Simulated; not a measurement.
SiNH5F4: molecular dynamics (part 2 of 2)

Continued. System: SiNH5F4. Method: UKS r2SCANh/STO-3G. It belongs to a series of runs on one base structure; here: dynamics from the start.

Geometry of the input (Å):
```
Si -0.6656  1.0721  -1.0474
H  -0.8177  -0.6409  -0.3169
F  -1.9998  0.9278  -1.9198
F  -1.1064  2.2378  -0.0772
F  0.3624  1.3589  -2.2077
H  1.0865  -0.0694  0.7848
F  0.9507  0.9276  0.1193
H  -0.3100  -1.1576  0.3529
N  0.7195  -1.2841  1.1989
H  1.3474  -2.0309  0.9506
H  0.4332  -1.3413  2.1624
```

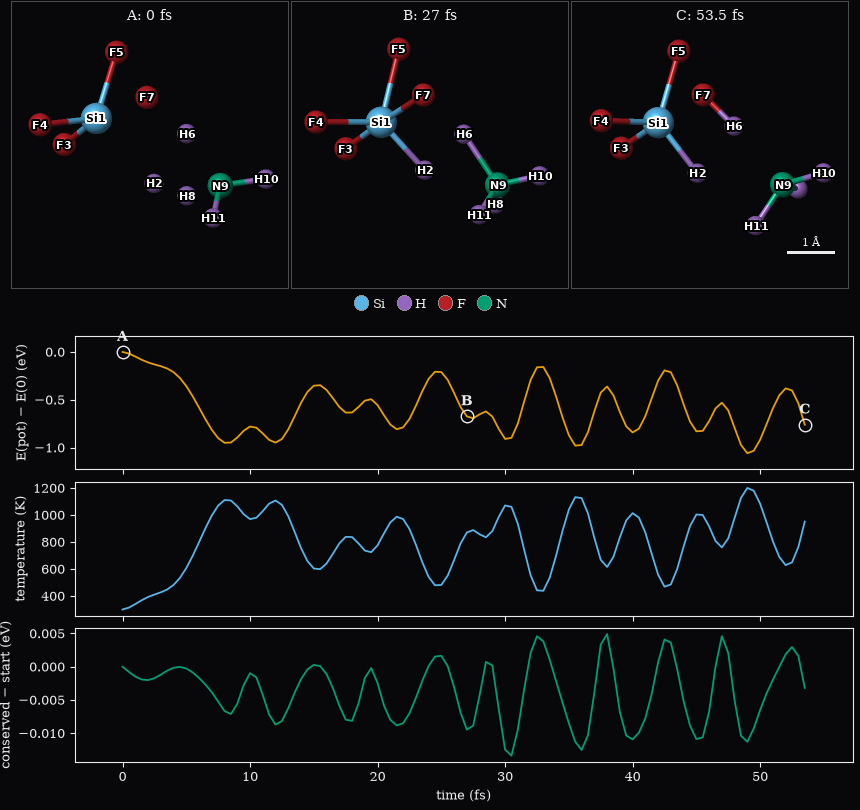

Figure 1. Frames of the molecular dynamics (ball-and-stick, seen at a tilt) above the curves, on which the letters mark them. The trajectory kept here has 108 frames over 53.5 fs. The temperature starts at 300 K, ranges from 300 to 1201 K and averages 839 K over the second half. The potential energy ends 0.761 eV below its first value. The conserved quantity stays within 0.018 eV. After an unweighted best fit of the last frame on the first, the root-mean-square displacement is 0.46 Å, and H8 has moved furthest (1.02 Å).

```
Total energy: -20042.66449223 eV, -736.5543346837 hartree
Atom 0 at    -0.714427     0.989490    -1.027965 Å, force    -0.959966     2.263710    -1.942340 eV/Å
Atom 1 at    -0.951980    -0.262921    -0.522191 Å, force     0.519181    -2.283118     1.356701 eV/Å
Atom 2 at    -2.128411     0.924721    -1.948069 Å, force     1.143849     0.661355     0.259377 eV/Å
Atom 3 at    -1.001038     2.290172    -0.089809 Å, force    -0.301892     0.218915     0.159956 eV/Å
Atom 4 at     0.436951     1.346509    -2.152284 Å, force    -0.366592    -0.333892     0.083840 eV/Å
Atom 5 at     0.951917     0.180443     0.554925 Å, force    -0.083959    -4.133639     1.977986 eV/Å
Atom 6 at     0.961880     1.035340     0.143703 Å, force    -0.225355     2.987116    -1.767327 eV/Å
Atom 7 at     0.434670    -1.941240     0.257768 Å, force     0.391046     1.415654     2.321567 eV/Å
Atom 8 at     0.718774    -1.328909     1.137034 Å, force    -0.892529     0.253534    -3.444737 eV/Å
Atom 9 at     1.637332    -1.740994     1.446062 Å, force    -1.084279    -0.106771     1.158889 eV/Å
Atom 10 at    -0.139675    -1.277197     1.781467 Å, force     1.860495    -0.942864    -0.163912 eV/Å
Dipole moment:     0.489728    -1.062398     0.797283 e Å
```

### Trajectory as extended XYZ (Å, eV, eV/Å), 19 of the 108 frames kept, from step=0 to step=107
```
11
Properties=species:S:1:pos:R:3:forces:R:3 step=0 time_fs=0.0 energy=-20041.90395 temperature=300.0
Si   -0.6656    1.0721   -1.0474    1.9963  -3.2470   3.1298
H    -0.8177   -0.6409   -0.3169   -0.2889   1.0045  -0.7155
F    -1.9998    0.9278   -1.9198   -1.1964  -0.4149  -0.6700
F    -1.1064    2.2378   -0.0772   -0.4535   1.4849   1.1164
F     0.3624    1.3589   -2.2077    1.3842   0.4343  -1.4384
H     1.0865   -0.0694    0.7848   -1.2843  -0.4124  -0.6897
F     0.9507    0.9276    0.1193   -0.7962  -0.7292  -0.1301
H    -0.3100   -1.1576    0.3529    1.6099   0.0162   1.2008
N     0.7195   -1.2841    1.1989   -1.6816   3.9035  -3.5025
H     1.3474   -2.0309    0.9506    1.1184  -1.5961  -0.1630
H     0.4332   -1.3413    2.1624   -0.4078  -0.4437   1.8622
11
Properties=species:S:1:pos:R:3:forces:R:3 step=6 time_fs=3.0 energy=-20042.05310 temperature=427.2
Si   -0.6643    1.0676   -1.0417    2.0783  -2.6262   2.9556
H    -0.8636   -0.5830   -0.3758    0.4891   0.5464  -0.2294
F    -2.0027    0.9173   -1.9098   -1.1337  -0.3297  -0.7207
F    -1.1125    2.2514   -0.0828   -0.3330   1.2236   0.9404
F     0.3705    1.3605   -2.2045    1.1477   0.3621  -1.2666
H     1.0759   -0.1142    0.7641   -0.8331   0.3463  -0.5154
F     0.9539    0.9209    0.1211   -1.0183  -0.7959  -0.2842
H    -0.2485   -1.1144    0.2692    0.6779  -0.4525   1.5113
N     0.7091   -1.2750    1.1747   -0.5831   0.9146   0.1983
H     1.4126   -2.0675    1.0346   -0.7738   0.6597  -0.1180
H     0.4257   -1.3262    2.2417    0.2821   0.1516  -2.4713
11
Properties=species:S:1:pos:R:3:forces:R:3 step=12 time_fs=6.0 energy=-20042.48621 temperature=799.0
Si   -0.6568    1.0550   -1.0271    1.0331  -2.3368   1.9883
H    -0.8714   -0.4748   -0.4560    0.7985   0.4520   0.1095
F    -2.0106    0.9055   -1.9030   -0.7023   0.0650  -0.6312
F    -1.1200    2.2705   -0.0841   -0.0091   0.7420   0.6590
F     0.3838    1.3637   -2.2070    0.7697   0.2354  -0.7106
H     0.9996   -0.1223    0.6980    0.4082   1.9253  -0.4352
F     0.9526    0.9106    0.1218   -0.8992  -0.8482  -0.1356
H    -0.1265   -1.1138    0.3142   -0.1104  -1.3254   1.3834
N     0.6950   -1.2591    1.1491    1.1622  -0.7448  -1.0671
H     1.4254   -2.0651    1.0992   -1.4644   1.3830  -0.9292
H     0.4278   -1.3001    2.1570   -0.9862   0.4527  -0.2312
11
Properties=species:S:1:pos:R:3:forces:R:3 step=18 time_fs=9.0 energy=-20042.79861 temperature=1064.2
Si   -0.6464    1.0354   -1.0066   -0.7525  -0.4422  -0.3613
H    -0.8165   -0.3329   -0.5275    0.3069  -0.6586   0.4963
F    -2.0217    0.8940   -1.8991   -0.1319   0.4798  -0.4011
F    -1.1274    2.2929   -0.0824    0.4657   0.0876   0.3420
F     0.4006    1.3680   -2.2126    0.3463   0.0839   0.1091
H     0.9497    0.0076    0.6009    0.5452  -0.8848   0.9305
F     0.9475    0.8974    0.1215   -0.1248   2.2829  -1.1531
H    -0.0301   -1.2207    0.4505   -3.2748  -1.3942  -2.4413
N     0.6877   -1.2451    1.1185    2.0442   2.4223   1.8035
H     1.3452   -1.9801    1.0887    1.7621  -2.2719  -1.0021
H     0.3483   -1.2375    2.0610   -1.1864   0.2952   1.6776
11
Properties=species:S:1:pos:R:3:forces:R:3 step=24 time_fs=12.0 energy=-20042.85191 temperature=1107.4
Si   -0.6378    1.0152   -0.9872   -0.8733   2.8223  -2.0837
H    -0.7361   -0.2654   -0.5512   -0.3213  -3.0284   1.1044
F    -2.0334    0.8845   -1.8969    0.4650   0.4581   0.0691
F    -1.1329    2.3157   -0.0792    0.6896  -0.6156  -0.0461
F     0.4189    1.3727   -2.2178   -0.2469  -0.1026   0.7104
H     0.9431    0.0436    0.5919    0.0942  -2.6166   1.2888
F     0.9417    0.8954    0.1154    0.2353   4.0542  -1.7297
H    -0.1431   -1.4454    0.4491    0.9927   0.0382   0.4805
N     0.6896   -1.2195    1.0957   -2.1412  -0.5608   0.8173
H     1.3614   -2.0301    1.0069   -0.4033   0.2628   0.7322
H     0.1938   -1.1585    2.0653    1.5092  -0.7116  -1.3431
11
Properties=species:S:1:pos:R:3:forces:R:3 step=30 time_fs=15.0 energy=-20042.25714 temperature=603.8
Si   -0.6317    1.0018   -0.9734   -0.1739   0.4641  -0.9137
H    -0.6826   -0.4084   -0.4996   -0.8435   0.0273  -0.4404
F    -2.0430    0.8770   -1.8943    0.9361   0.2720   0.4954
F    -1.1353    2.3358   -0.0762    0.6678  -1.0856  -0.3703
F     0.4361    1.3769   -2.2199   -0.7775  -0.2437   0.9215
H     0.9467   -0.0924    0.6645   -0.0604   2.8149  -2.1236
F     0.9366    0.9097    0.1024   -0.0318  -0.1672   0.6003
H    -0.2142   -1.6567    0.4483    2.9510   2.6315   1.2551
N     0.6814   -1.1985    1.0793   -2.8206  -6.2914  -1.3263
H     1.3650   -2.0722    0.9785   -1.0526   2.1494   1.4378
H     0.1454   -1.1303    1.9906    1.2055  -0.5715   0.4641
11
Properties=species:S:1:pos:R:3:forces:R:3 step=36 time_fs=18.0 energy=-20042.53670 temperature=836.9
Si   -0.6266    0.9902   -0.9628   -1.0699  -0.9158  -1.1043
H    -0.6962   -0.5585   -0.4782   -0.6317   2.3834  -1.1651
F    -2.0484    0.8708   -1.8897    1.2457   0.2887   0.6974
F    -1.1345    2.3509   -0.0748    0.8387  -1.4825  -0.5490
F     0.4499    1.3800   -2.2177   -1.0295  -0.3590   1.2091
H     0.9433   -0.0374    0.5867   -0.2595   1.0690  -0.9594
F     0.9317    0.9247    0.0915    0.1912   0.3242   0.3464
H    -0.0715   -1.6753    0.5338   -1.9005   0.1631  -2.0256
N     0.6570   -1.2100    1.0558    0.0792  -0.2775   0.7579
H     1.3102   -1.9713    1.0651    2.4979  -1.3376   0.9215
H     0.1923   -1.1472    1.9591    0.0385   0.1440   1.8713
11
Properties=species:S:1:pos:R:3:forces:R:3 step=42 time_fs=21.0 energy=-20042.66293 temperature=945.5
Si   -0.6249    0.9765   -0.9559   -2.2234   0.3828  -2.2731
H    -0.7597   -0.5242   -0.5461    0.1640   1.7457  -0.3530
F    -2.0482    0.8660   -1.8819    1.2417   0.4477   0.6220
F    -1.1300    2.3594   -0.0759    0.9765  -1.7714  -0.6147
F     0.4590    1.3814   -2.2101   -1.1110  -0.4610   1.3483
H     0.9233    0.0667    0.4490    0.0349  -4.3724   2.2069
F     0.9275    0.9437    0.0809    0.3343   4.4505  -1.5082
H    -0.0692   -1.6832    0.4632   -1.2289  -0.8395  -0.6980
N     0.6348   -1.2268    1.0392    2.2822  -0.1222   3.4313
H     1.4102   -1.9302    1.2241   -0.2467   0.3401  -0.7624
H     0.2515   -1.1578    2.0432   -0.2237   0.1997  -1.3990
11
Properties=species:S:1:pos:R:3:forces:R:3 step=48 time_fs=24.0 energy=-20042.18590 temperature=542.4
Si   -0.6294    0.9648   -0.9558   -1.1517   4.4195  -2.7568
H    -0.8134   -0.3681   -0.6377    0.4093  -2.4215   1.2646
F    -2.0425    0.8633   -1.8714    0.7008   0.6546   0.1636
F    -1.1211    2.3598   -0.0798    0.7975  -1.7748  -0.6206
F     0.4631    1.3808   -2.1965   -1.1441  -0.4848   1.0135
H     0.9041   -0.0775    0.4462    0.1397   1.5934   0.2464
F     0.9246    0.9766    0.0660   -0.0837  -1.7406   0.6915
H    -0.1738   -1.7528    0.3317    2.9070   1.4180   2.9788
N     0.6256   -1.2440    1.0413    0.7554  -3.0186  -0.2760
H     1.5096   -1.8810    1.3226   -2.1123   0.9731  -1.9857
H     0.2861   -1.1493    2.0408   -1.2179   0.3816  -0.7194
11
Properties=species:S:1:pos:R:3:forces:R:3 step=54 time_fs=27.0 energy=-20042.57717 temperature=870.6
Si   -0.6377    0.9654   -0.9639   -0.5067   3.5777  -1.8417
H    -0.8323   -0.3827   -0.6336    0.5510  -1.8371   1.1765
F    -2.0337    0.8635   -1.8602    0.1011   0.6857  -0.2956
F    -1.1086    2.3522   -0.0865    0.5799  -1.4985  -0.5053
F     0.4620    1.3780   -2.1784   -0.9922  -0.3948   0.5295
H     0.8954   -0.1297    0.4772    0.0319   2.9545  -0.4695
F     0.9216    1.0040    0.0534   -0.2003  -3.3563   1.3909
H    -0.0687   -1.7265    0.4171   -0.1054  -0.7053  -0.1548
N     0.6209   -1.2762    1.0431   -0.1141   2.0019   0.3668
H     1.4669   -1.7725    1.2699    1.6271  -1.7340  -0.4917
H     0.2232   -1.1092    1.9800   -0.9722   0.3062   0.2949
11
Properties=species:S:1:pos:R:3:forces:R:3 step=59 time_fs=29.5 energy=-20042.70745 temperature=985.2
Si   -0.6459    0.9742   -0.9750   -0.8263   0.0291  -0.6096
H    -0.8139   -0.5141   -0.5554    0.5094   1.5510  -0.0931
F    -2.0258    0.8661   -1.8518   -0.2988   0.4695  -0.5399
F    -1.0960    2.3406   -0.0938    0.4728  -1.1435  -0.3272
F     0.4576    1.3743   -2.1613   -0.7255  -0.2619   0.1807
H     0.8910    0.0057    0.4775   -0.0416   0.7466  -0.1650
F     0.9184    1.0158    0.0476    0.1608  -1.9914   1.3379
H     0.0085   -1.7529    0.4760   -3.3171  -2.8904  -3.4779
N     0.6189   -1.2951    1.0480    2.3013   5.2334   3.3357
H     1.5007   -1.7680    1.1836    1.0702  -1.1549   0.6287
H     0.1122   -1.0592    1.9391    0.6948  -0.5877  -0.2703
11
Properties=species:S:1:pos:R:3:forces:R:3 step=65 time_fs=32.5 energy=-20042.06459 temperature=442.0
Si   -0.6579    0.9851   -0.9901   -0.4100  -1.6395   0.5005
H    -0.7561   -0.5562   -0.4703    0.0030   2.6944  -0.9379
F    -2.0179    0.8710   -1.8441   -1.0049   0.2185  -0.9782
F    -1.0791    2.3221   -0.1038    0.2597  -0.5326  -0.0064
F     0.4494    1.3688   -2.1401   -0.3002  -0.0660  -0.3635
H     0.8829    0.1772    0.4886   -0.0530  -4.3068   1.8482
F     0.9154    1.0245    0.0449    0.6438   2.9215  -0.6498
H    -0.0592   -1.9287    0.3753    2.5290   2.3276   2.4977
N     0.6256   -1.2956    1.0643   -0.0261  -1.4578  -4.1186
H     1.5890   -1.8358    1.1319   -2.5848   0.9679   1.3321
H     0.0263   -1.0459    1.8850    0.9434  -1.1274   0.8759
11
Properties=species:S:1:pos:R:3:forces:R:3 step=71 time_fs=35.5 energy=-20042.88341 temperature=1132.2
Si   -0.6709    0.9916   -1.0036    1.0334  -0.6325   1.2292
H    -0.6981   -0.3878   -0.4573   -0.4950   0.5292  -0.4588
F    -2.0145    0.8770   -1.8409   -1.7717   0.0772  -1.4851
F    -1.0610    2.3012   -0.1139   -0.1669   0.2663   0.3897
F     0.4398    1.3630   -2.1207    0.1347   0.1232  -1.1321
H     0.8719    0.0909    0.5978    0.0682   1.0035  -1.4960
F     0.9150    1.0407    0.0423    0.5411  -1.9527   2.2043
H     0.0390   -1.9472    0.4346    0.6797   1.2953   0.5842
N     0.6322   -1.3007    1.0602   -1.2636   0.2767  -1.7864
H     1.5031   -1.8436    1.1887    0.3941  -0.1955   1.3837
H     0.0212   -1.1241    1.8934    0.8460  -0.7906   0.5673
11
Properties=species:S:1:pos:R:3:forces:R:3 step=77 time_fs=38.5 energy=-20042.35883 temperature=690.8
Si   -0.6810    0.9970   -1.0140    1.4429   2.9450  -0.0248
H    -0.6801   -0.2013   -0.4696   -0.6537  -4.1389   1.4222
F    -2.0191    0.8833   -1.8443   -2.0632   0.0219  -1.7222
F    -1.0437    2.2815   -0.1222   -0.5056   1.0499   0.7942
F     0.4309    1.3578   -2.1065    0.5411   0.2380  -1.6958
H     0.8671    0.0527    0.6066    0.2325   2.4038  -1.9173
F     0.9173    1.0501    0.0485    0.6212  -2.8552   2.6322
H     0.1511   -1.9142    0.4938   -3.0809  -3.1304  -3.6613
N     0.6354   -1.3008    1.0493    2.3318   3.4410   4.4659
H     1.4396   -1.8622    1.3595    1.3389  -0.2426   0.0803
H     0.0817   -1.2639    1.9453   -0.2049   0.2674  -0.3733
11
Properties=species:S:1:pos:R:3:forces:R:3 step=83 time_fs=41.5 energy=-20042.38774 temperature=712.4
Si   -0.6871    1.0089   -1.0236    0.2911  -1.3195   1.0775
H    -0.7161   -0.2903   -0.3942   -0.4438  -0.3637  -0.2500
F    -2.0328    0.8898   -1.8555   -1.6381   0.0297  -1.4912
F    -1.0286    2.2666   -0.1268   -0.6241   1.7430   1.2222
F     0.4244    1.3536   -2.0998    0.9624   0.2960  -1.9058
H     0.8806    0.1785    0.4765    0.1330  -2.7644   1.4670
F     0.9224    1.0484    0.0655    0.8603   2.1963  -0.3300
H     0.0909   -2.0396    0.3512    2.0611   2.3835   2.6586
N     0.6483   -1.2877    1.0580    0.6782  -4.0004   0.3362
H     1.4718   -1.8940    1.5259   -0.8281   1.0441  -2.3006
H     0.1220   -1.3864    1.9738   -1.4521   0.7555  -0.4840
11
Properties=species:S:1:pos:R:3:forces:R:3 step=89 time_fs=44.5 energy=-20042.63121 temperature=917.5
Si   -0.6921    1.0174   -1.0301   -0.3546  -4.1943   1.9335
H    -0.7899   -0.4302   -0.3319   -0.1338   2.2506  -1.4497
F    -2.0539    0.8964   -1.8734   -0.8987   0.1439  -1.0457
F    -1.0164    2.2596   -0.1260   -0.8024   2.1504   1.4262
F     0.4222    1.3507   -2.1018    1.0607   0.2853  -1.9694
H     0.9066    0.1157    0.4395    0.0866  -0.8085   0.8731
F     0.9312    1.0541    0.0825    0.3930   0.0436   0.1593
H     0.1676   -2.0055    0.3828    1.3214   1.2908   1.2699
N     0.6651   -1.2949    1.0715   -0.8867  -2.3611   1.2270
H     1.4580   -1.8517    1.5195    0.6075   0.0648  -1.2557
H     0.0554   -1.4435    1.9537   -0.3930   1.1346  -1.1684
11
Properties=species:S:1:pos:R:3:forces:R:3 step=95 time_fs=47.5 energy=-20042.51491 temperature=827.0
Si   -0.6980    1.0138   -1.0309   -0.3607  -3.4192   1.4052
H    -0.8736   -0.3985   -0.3821    0.3100   1.5454  -0.8589
F    -2.0791    0.9038   -1.8961   -0.1340   0.3681  -0.6078
F    -1.0078    2.2621   -0.1187   -0.8763   1.9754   1.2371
F     0.4247    1.3491   -2.1126    0.7176   0.1366  -1.6366
H     0.9363   -0.0326    0.4878   -0.1971   3.2181  -0.4598
F     0.9418    1.0610    0.0996   -0.0751  -3.9829   1.1124
H     0.3172   -1.9163    0.4583   -2.3367  -3.6726  -5.0076
N     0.6790   -1.3121    1.0950    0.7723   3.7489   3.4692
H     1.5020   -1.8051    1.4182    1.7115  -0.6202   1.0640
H    -0.0457   -1.4086    1.8503    0.4685   0.7024   0.2826
11
Properties=species:S:1:pos:R:3:forces:R:3 step=101 time_fs=50.5 energy=-20042.66135 temperature=947.6
Si   -0.7052    1.0006   -1.0279   -0.6861   0.9133  -1.1264
H    -0.9326   -0.2548   -0.4955    0.4802  -2.0210   1.1576
F    -2.1050    0.9128   -1.9215    0.5368   0.6447  -0.2380
F    -1.0031    2.2735   -0.1060   -0.5871   1.1764   0.7490
F     0.4304    1.3481   -2.1307    0.1817  -0.1184  -0.7529
H     0.9515    0.0568    0.5071   -0.1822   0.8844   0.1028
F     0.9522    1.0515    0.1213   -0.1729  -2.0001   0.3942
H     0.3488   -2.0070    0.2704    0.9721   2.4657   2.8108
N     0.6961   -1.3166    1.1297    1.2552  -2.0024  -5.4354
H     1.6435   -1.7929    1.3869   -2.1967   0.6571   1.0241
H    -0.1185   -1.3206    1.7697    0.3990  -0.5997   1.3141
11
Properties=species:S:1:pos:R:3:forces:R:3 step=107 time_fs=53.5 energy=-20042.66449 temperature=951.0
Si   -0.7144    0.9895   -1.0280   -0.9600   2.2637  -1.9423
H    -0.9520   -0.2629   -0.5222    0.5192  -2.2831   1.3567
F    -2.1284    0.9247   -1.9481    1.1438   0.6614   0.2594
F    -1.0010    2.2902   -0.0898   -0.3019   0.2189   0.1600
F     0.4370    1.3465   -2.1523   -0.3666  -0.3339   0.0838
H     0.9519    0.1804    0.5549   -0.0840  -4.1336   1.9780
F     0.9619    1.0353    0.1437   -0.2254   2.9871  -1.7673
H     0.4347   -1.9412    0.2578    0.3910   1.4157   2.3216
N     0.7188   -1.3289    1.1370   -0.8925   0.2535  -3.4447
H     1.6373   -1.7410    1.4461   -1.0843  -0.1068   1.1589
H    -0.1397   -1.2772    1.7815    1.8605  -0.9429  -0.1639
```

### Results in brief

```json
{"quantity": "outcome", "value": "finished"}
{"quantity": "mean temperature over the second half", "value": "839 K"}
{"quantity": "trajectory", "value": "107 steps, 53.5 fs"}
{"quantity": "ensemble", "value": "nve"}
{"quantity": "temperature in the input", "value": "300.0 K"}
{"quantity": "time step", "value": "0.5 fs"}
{"quantity": "potential energy (last step)", "value": "−20042.6645 eV"}
{"quantity": "mean-field energy (last step)", "value": "−20042.6645 eV"}
{"quantity": "largest force (length of the vector) (last step)", "value": "4.583 eV/Å"}
{"quantity": "wall time", "value": "22 min"}
{"quantity": "peak memory", "value": "0.22 GiB"}
```

So short a trajectory is not equilibrated.

Hardware: one thread of Arm Neoverse N1. The host was shared, and the program was a development build.
